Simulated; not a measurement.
## Single-point calculation of Yb₃SnO (part 1 of 2)

The run: single-point calculation of Yb₃SnO (Pm-3m, 5 atoms in the cell). Method and program: DFT PBEsol, scalar-relativistic, plane waves, PAW, spin-polarised.

The structure was built on a prototype by a generator; it need not be a known phase. It belongs to a series of runs on one base structure; here: started with a moment on Ce or Yb.

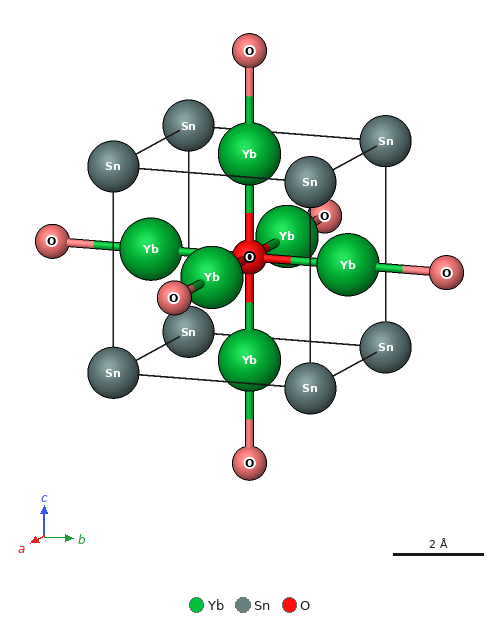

The structure (ball-and-stick view of the cell of the calculation, seen slightly off an axis; neighbours outside the cell are drawn fainter). An atom can appear more than once, as a periodic image.

The input
```yaml
crystal:
  lattice:
    - [4.7052161061, 0.0, 0.0]
    - [0.0, 4.7052161061, 0.0]
    - [0.0, 0.0, 4.7052161061]
  atoms:
    - { symbol: Yb, position: [0.0, 0.5, 0.5], spin: 1.0 }
    - { symbol: Yb, position: [0.5, 0.0, 0.5], spin: 1.0 }
    - { symbol: Yb, position: [0.5, 0.5, 0.0], spin: 1.0 }
    - { symbol: Sn, position: [0.0, 0.0, 0.0] }
    - { symbol: O, position: [0.5, 0.5, 0.5] }
basis:
  ecutwfc: 420
kpoints:
  mp_grid: { grid: [4, 4, 4] }
hamiltonian:
  xc: pbesol
scf:
  occupations: { method: gaussian, width: 0.1 }
  lower_state_search: "off"
output:
  forces: true
  stress: true
  eigenvalues: true
  populations: true
  hubbard: { sites: [{ species: Yb, l: f }] }
magnetization:
  spin_polarized: true
```

Machine: 8 threads of Arm Neoverse V1, 24 GiB of memory available, shared host.

Run as:
```bash
dft run input.yaml --threads 8 --pin off --max-ram 14336MiB --backend cpu --events-out ev --progress --plain --runs-dir out
```

The program's output
```
Yb: projections on atomic orbitals take those of the free atom [Kr 4d10] 4f14 5s2 5p6 5d0 6s2, of charge +0.00 (hamiltonian.pseudopotentials.projection_atoms); the dataset's partial waves leave at most 1.5e-4 of an orbital's norm unspanned inside its sphere
Engine: dft, aarch64-unknown-linux-gnu
Pseudopotentials: kind: paw
Pseudopotential: Yb, paw, valence charge 24, recommended cutoff 420 eV (normal), Yb.paw
Pseudopotential: Sn, paw, valence charge 14, recommended cutoff 420 eV (normal), Sn.paw
Pseudopotential: O, paw, valence charge 6, recommended cutoff 420 eV (normal), O.paw
Functional definition: PBEsol
  exchange = pbesol_x
  correlation = pbesol_c
Crystal: 5 atoms, lattice volume = 104.169 Å³
Basis set: ecut = 420 eV, 2007 PW (Γ), exchange–correlation on 64×64×64 points (8 copies of the dense FFT grid, shifted against one another)
Bands: 57, of which v1, the nominal top of the filled ones, is band 46 counted from 1 (45 counted from 0)
Symmetry: 48 space group operations
Space group: Pm-3m (ITA 221), of the structure as read, at distance tolerance 4.7e-5 Å
Magnetic group: BNS 221.92 (UNI 1594), of the structure as read, at distance tolerance 4.7e-5 Å
k-points: 10 of 64
Non-local potential: Yb, projectors of the file, l = 0: 3, l = 1: 2, l = 2: 2, l = 3: 3
Non-local potential: Sn, projectors of the file, l = 0: 2, l = 1: 2, l = 2: 2, l = 3: 2
Non-local potential: O, projectors of the file, l = 0: 2, l = 1: 2, l = 2: 1
PAW form: soft (Blöchl's): semilocal exchange-correlation on the pseudo side does not see the compensation charge
PAW frozen core: Yb, regenerated for the run's functional, and the local potential with it (the file was generated under x = pbe(κ = 0.804, μ = 0.2195149727645171), c = pbe(β = 0.06672455060314922))
PAW frozen core: Sn, regenerated for the run's functional, and the local potential with it (the file was generated under x = pbe(κ = 0.804, μ = 0.2195149727645171), c = pbe(β = 0.06672455060314922))
PAW frozen core: O, regenerated for the run's functional, and the local potential with it (the file was generated under x = pbe(κ = 0.804, μ = 0.2195149727645171), c = pbe(β = 0.06672455060314922))
PAW one-centre angular grid: Yb, 590 points (default); XC on 64 Gauss nodes
PAW one-centre angular grid: Sn, 590 points (default); XC on 64 Gauss nodes
PAW one-centre angular grid: O, 110 points (default); XC on 64 Gauss nodes
Initial density: superposition of atomic densities (chi_scale 0.1, normalization cell, long waves kept (reshape's long-wave potential 0.16 eV rms))
Starting moments: Σ|m| = 3 μB on 3 of 5 sites
Initial wavefunctions: pseudopotential atomic-orbital guess
Functional: x = pbesol(κ = 0.804, μ = 0.12345679012345678), c = pbesol(β = 0.046)
SCF iter   1: F=—  HF=-47550.137360 eV  |F-HF|=—  |Δ(HF+E_count)|=         —  Δρ=1.51e-1 (↑8.38e-2 ↓1.51e-1)  dr2=5.78e1  dr2_m=1.17e0  M=3.294 μB ∫|m|=3.378 μB  β_m=1.00  ethr=3.10e-3  ⟨swp⟩=7.5  Hψ=4681  notcnv=0
preconditioner: auto → Kerker (q_TF=auto, 2.672 Å⁻¹)  [metal: Δε(μ)=0.005 eV  Ē_g=11.801 eV  σ=0.100 eV  W_gap=0.03  n_scr=32 (ndim 8)  ℏωp=33.7 eV  f_vac=0.000  D(μ)=37.80/eV (n_scr^D=924)]
spin=Collinear: Kerker preconditioning applied to the charge; magnetization (m = ρ↑ − ρ↓) channel mixes plain (no charge-response kernel on spin).
SCF iter   2: F=—  HF=-47558.124463 eV  |F-HF|=—  |Δ(HF+E_count)|=    7.99e0  Δρ=1.64e-1 (↑3.29e-2 ↓1.64e-1)  dr2=1.78e1  dr2_m=7.56e0  M=0.007 μB ∫|m|=0.223 μB  β_m=0.30  ethr=3.10e-3  ⟨swp⟩=4.0  Hψ=3488  notcnv=0  defer=48
preconditioner: auto → Resta (q_TF=auto, 2.672 Å⁻¹)  ε∞=6.6  [insulator: Δε(μ)=0.171 eV  Ē_g=14.286 eV  σ=0.100 eV  W_gap=0.57  n_scr=32 (ndim 8)  ℏωp=33.7 eV  f_vac=0.000  D(μ)=0.49/eV (n_scr^D=0)  ε∞_Penn≈6.6]
spin=Collinear: Resta preconditioning applied to the charge; magnetization (m = ρ↑ − ρ↓) channel mixes plain (no charge-response kernel on spin).
SCF iter   3: F=—  HF=-47546.313520 eV  |F-HF|=—  |Δ(HF+E_count)|=    1.18e1  Δρ=7.62e-2 (↑4.02e-2 ↓7.62e-2)  dr2=2.93e0  dr2_m=2.98e0  M=0.163 μB ∫|m|=0.451 μB  β_m=0.30  ethr=3.10e-3  ⟨swp⟩=4.7  Hψ=3404  notcnv=0  defer=114
SCF iter   4: F=—  HF=-47550.473246 eV  |F-HF|=—  |Δ(HF+E_count)|=    4.16e0  Δρ=1.85e-1 (↑9.90e-2 ↓1.85e-1)  dr2=6.77e1  dr2_m=1.84e0  M=3.116 μB ∫|m|=3.312 μB  β_m=1.00  ethr=3.10e-3  ⟨swp⟩=5.5  Hψ=3281  notcnv=0  defer=106
SCF iter   5: F=—  HF=-47545.481220 eV  |F-HF|=—  |Δ(HF+E_count)|=    4.99e0  Δρ=1.16e-1 (↑5.56e-2 ↓1.16e-1)  dr2=2.98e0  dr2_m=6.98e0  M=0.024 μB ∫|m|=0.415 μB  β_m=0.30  ethr=3.10e-3  ⟨swp⟩=4.0  Hψ=3251  notcnv=0  defer=46
SCF iter   6: F=—  HF=-47545.793411 eV  |F-HF|=—  |Δ(HF+E_count)|=   3.12e-1  Δρ=8.67e-2 (↑3.61e-2 ↓8.67e-2)  dr2=2.25e0  dr2_m=3.57e0  M=0.018 μB ∫|m|=0.323 μB  β_m=0.30  ethr=3.10e-3  ⟨swp⟩=1.9  Hψ=1441  notcnv=0  defer=46
SCF iter   7: F=—  HF=-47545.858427 eV  |F-HF|=—  |Δ(HF+E_count)|=   6.50e-2  Δρ=6.35e-2 (↑2.45e-2 ↓6.35e-2)  dr2=1.40e0  dr2_m=1.83e0  M=0.013 μB ∫|m|=0.255 μB  β_m=0.30  ethr=2.44e-3  ⟨swp⟩=1.6  Hψ=1411  notcnv=0  defer=69
SCF iter   8: F=—  HF=-47545.803367 eV  |F-HF|=—  |Δ(HF+E_count)|=   5.51e-2  Δρ=4.44e-2 (↑1.84e-2 ↓4.44e-2)  dr2=6.27e-1  dr2_m=9.35e-1  M=0.015 μB ∫|m|=0.206 μB  β_m=0.30  ethr=1.52e-3  ⟨swp⟩=1.6  Hψ=1335  notcnv=0  defer=77
SCF iter   9: F=—  HF=-47545.777894 eV  |F-HF|=—  |Δ(HF+E_count)|=   2.55e-2  Δρ=2.73e-2 (↑1.55e-2 ↓2.73e-2)  dr2=1.21e-1  dr2_m=4.36e-1  M=0.049 μB ∫|m|=0.207 μB  β_m=0.30  ethr=6.81e-4  ⟨swp⟩=1.6  Hψ=1474  notcnv=0  defer=94
SCF iter  10: F=—  HF=-47545.787109 eV  |F-HF|=—  |Δ(HF+E_count)|=   9.22e-3  Δρ=1.74e-2 (↑1.25e-2 ↓1.74e-2)  dr2=2.30e-2  dr2_m=2.13e-1  M=0.065 μB ∫|m|=0.194 μB  β_m=0.30  ethr=1.32e-4  ⟨swp⟩=1.9  Hψ=1604  notcnv=0  defer=94
SCF iter  11: F=—  HF=-47545.801582 eV  |F-HF|=—  |Δ(HF+E_count)|=   1.45e-2  Δρ=1.64e-2 (↑6.57e-3 ↓1.64e-2)  dr2=8.16e-2  dr2_m=1.25e-1  M=0.042 μB ∫|m|=0.151 μB  β_m=0.30  ethr=2.50e-5  ⟨swp⟩=1.9  Hψ=1287  notcnv=0  defer=94
SCF iter  12: F=—  HF=-47545.800493 eV  |F-HF|=—  |Δ(HF+E_count)|=   1.09e-3  Δρ=8.95e-3 (↑6.45e-3 ↓8.95e-3)  dr2=5.42e-3  dr2_m=5.65e-2  M=0.064 μB ∫|m|=0.152 μB  β_m=1.00  ethr=2.50e-5  ⟨swp⟩=2.1  Hψ=1658  notcnv=0  defer=94
SCF iter  13: F=—  HF=-47545.805139 eV  |F-HF|=—  |Δ(HF+E_count)|=   4.65e-3  Δρ=9.22e-4 (↑4.31e-4 ↓9.22e-4)  dr2=2.06e-4  dr2_m=4.20e-4  M=0.062 μB ∫|m|=0.123 μB  β_m=0.30  ethr=5.89e-6  ⟨swp⟩=3.0  Hψ=2038  notcnv=0  defer=94
SCF iter  14: F=—  HF=-47545.806664 eV  |F-HF|=—  |Δ(HF+E_count)|=   1.53e-3  Δρ=1.99e-3 (↑1.35e-4 ↓1.99e-3)  dr2=3.25e-3  dr2_m=9.69e-4  M=0.046 μB ∫|m|=0.100 μB  β_m=0.30  ethr=2.24e-7  ⟨swp⟩=2.5  Hψ=2020  notcnv=0  defer=94
Mixer restart at iter 14: flushing history
spin-set hold released at iteration 14 (site moments contracting): the magnetisation degrees of freedom join the quasi-Newton model from the next iteration; the mixer history was flushed
SCF iter  15: F=—  HF=-47545.808198 eV  |F-HF|=—  |Δ(HF+E_count)|=   1.53e-3  Δρ=2.03e-3 (↑2.03e-3 ↓1.05e-3)  dr2=7.54e-3  dr2_m=2.32e-4  M=0.056 μB ∫|m|=0.105 μB  β_m=0.34  ethr=2.24e-7  ⟨swp⟩=3.1  Hψ=2437  notcnv=0  defer=94
SCF iter  16: F=—  HF=-47545.812861 eV  |F-HF|=—  |Δ(HF+E_count)|=   4.66e-3  Δρ=4.95e-3 (↑2.02e-3 ↓4.95e-3)  dr2=3.96e-2  dr2_m=2.09e-3  M=0.020 μB ∫|m|=0.062 μB  β_m=0.05  ethr=2.24e-7  ⟨swp⟩=4.0  Hψ=2998  notcnv=0  defer=94  recentre
SCF iter  17: F=—  HF=-47545.807388 eV  |F-HF|=—  |Δ(HF+E_count)|=   5.47e-3  Δρ=8.40e-4 (↑8.39e-4 ↓8.40e-4)  dr2=5.18e-6  dr2_m=6.72e-4  M=0.040 μB ∫|m|=0.083 μB  β_m=0.29  ethr=2.24e-7  ⟨swp⟩=3.7  Hψ=3014  notcnv=0  defer=94
SCF iter  18: F=—  HF=-47545.808355 eV  |F-HF|=—  |Δ(HF+E_count)|=   9.66e-4  Δρ=1.95e-3 (↑2.24e-4 ↓1.95e-3)  dr2=2.71e-3  dr2_m=1.09e-3  M=0.019 μB ∫|m|=0.051 μB  β_m=0.59  ethr=5.63e-9  ⟨swp⟩=4.0  Hψ=3263  notcnv=0  defer=94
SCF iter  19: F=—  HF=-47545.808187 eV  |F-HF|=—  |Δ(HF+E_count)|=   1.68e-4  Δρ=7.72e-4 (↑7.72e-4 ↓4.93e-4)  dr2=6.28e-5  dr2_m=3.82e-4  M=0.005 μB ∫|m|=0.021 μB  β_m=0.82  ethr=5.63e-9  ⟨swp⟩=3.9  Hψ=3105  notcnv=0  defer=94
SCF iter  20: F=—  HF=-47545.808213 eV  |F-HF|=—  |Δ(HF+E_count)|=   2.65e-5  Δρ=2.72e-4 (↑2.72e-4 ↓2.07e-4)  dr2=1.12e-5  dr2_m=5.21e-5  M=-0.006 μB ∫|m|=0.012 μB  β_m=0.74  ethr=5.63e-9  ⟨swp⟩=3.0  Hψ=2838  notcnv=0  defer=94
SCF iter  21: F=—  HF=-47545.808234 eV  |F-HF|=—  |Δ(HF+E_count)|=   2.05e-5  Δρ=1.85e-4 (↑1.85e-4 ↓6.19e-5)  dr2=4.40e-5  dr2_m=4.31e-6  M=-0.002 μB ∫|m|=0.003 μB  β_m=0.84  ethr=5.63e-9  ⟨swp⟩=2.5  Hψ=2155  notcnv=0  defer=94
SCF iter  22: F=—  HF=-47545.808034 eV  |F-HF|=—  |Δ(HF+E_count)|=   2.00e-4  Δρ=8.85e-5 (↑6.85e-5 ↓8.85e-5)  dr2=2.06e-5  dr2_m=1.44e-7  M=0.000 μB ∫|m|=0.001 μB  β_m=0.74  ethr=5.63e-9  ⟨swp⟩=2.1  Hψ=1879  notcnv=0  defer=94
SCF iter  23: F=—  HF=-47545.808031 eV  |F-HF|=—  |Δ(HF+E_count)|=   2.50e-6  Δρ=1.89e-5 (↑1.89e-5 ↓1.76e-5)  dr2=1.82e-8  dr2_m=3.06e-7  M=0.000 μB ∫|m|=0.001 μB  β_m=0.68  ethr=5.63e-9  ⟨swp⟩=2.0  Hψ=1679  notcnv=0  defer=94
iter 24 did not close the SCF: its close was put off for a magnetic moment that had not settled (scf_convergence_deferred on its scf_iter line)
SCF iter  24: F=-47545.808032 eV  HF=-47545.808032 eV  |F-HF|=1.22e-8  |Δ(HF+E_count)|=   9.84e-8  Δρ=8.28e-6 (↑8.28e-6 ↓2.55e-6)  dr2=3.24e-8  dr2_m=2.53e-8  M=0.000 μB ∫|m|=0.000 μB  β_m=0.84  ethr=1.98e-11  ⟨swp⟩=14.1  Hψ=6480  notcnv=0
iter 25 did not close the SCF: its close was put off for a magnetic moment that had not settled (scf_convergence_deferred on its scf_iter line)
SCF iter  25: F=-47545.808032 eV  HF=-47545.808032 eV  |F-HF|=1.19e-9  |Δ(HF+E_count)|=   1.65e-8  Δρ=1.56e-6 (↑1.17e-6 ↓1.56e-6)  dr2=9.98e-10  dr2_m=1.66e-9  M=-0.000 μB ∫|m|=0.000 μB  β_m=0.92  ethr=1.98e-11  ⟨swp⟩=2.9  Hψ=4514  notcnv=0
SCF iter  26: F=-47545.808032 eV  HF=-47545.808032 eV  |F-HF|=9.46e-11  |Δ(HF+E_count)|=  6.11e-10  Δρ=3.23e-7 (↑3.23e-7 ↓2.06e-7)  dr2=1.26e-10  dr2_m=4.14e-11  M=-0.000 μB ∫|m|=0.000 μB  ethr=1.08e-12  ⟨swp⟩=2.0  Hψ=3184  notcnv=0
WARN: the starting moments were not kept: the SCF closed with an absolute magnetisation of 2.9e-5 μB, where they sum to 3 μB in size (3 sites). That is at most 0.1 of that sum. Measured as dr2_m measures the in/out step, that magnetisation stands 1.1e-10 eV from none, at or under the dr2_threshold of 1.0e-7 eV: it is no larger than a step whose dr2_m would equal this threshold. The system may hold no moment; this SCF shows only that its start led to no more than that. To try another start: raise the starting moments (crystal.atoms[].spin, magnetization.per_species, magnetization.initial_magnetization, or on a non-collinear deck that types none of these the spinor_matrix: blocks that start its atoms; where the total moment is fixed, keep their sum and leave initial_magnetization as it is; typed ones take the place of any that the run laid by itself, positive ones on a crystal's lanthanoids without a Hubbard term where scf.initial_density.shell_occupations: [] is typed) or, if the notice of its spin-set hold's release reads "site moments contracting" or "site moments show no strong build", lengthen the hold (scf.mixing.spin_hold: { on: { confirm: 4 } }). Each may lead to a state that holds a moment. A second SCF, from the converged charge density, with the starting moments and any scf.initial_density.shell_occupations laid on it anew, would have followed, and was not run: the deck does not ask for one (magnetization.retry_lost_moments is false, the default). To let it run, set magnetization.retry_lost_moments: true and run the deck again, where that key's refused combinations let it; where memory then withholds it, that run's warning says so.
SCF 1 converged in 26 iterations: F = -47545.808032 eV  dr2 = 1.26e-10
  greatest PAW one-centre occupation: 0.997 electrons in one spin orbital (limit 2), on the Yb atom at site 2 (counted from 0), in its partial waves of l = 0
```

Timing: the PBEsol single point behind this (5 atoms in its input) took 4 s of wall time on 8 threads of Arm Neoverse V1. The machine was shared, and the program was a development build.
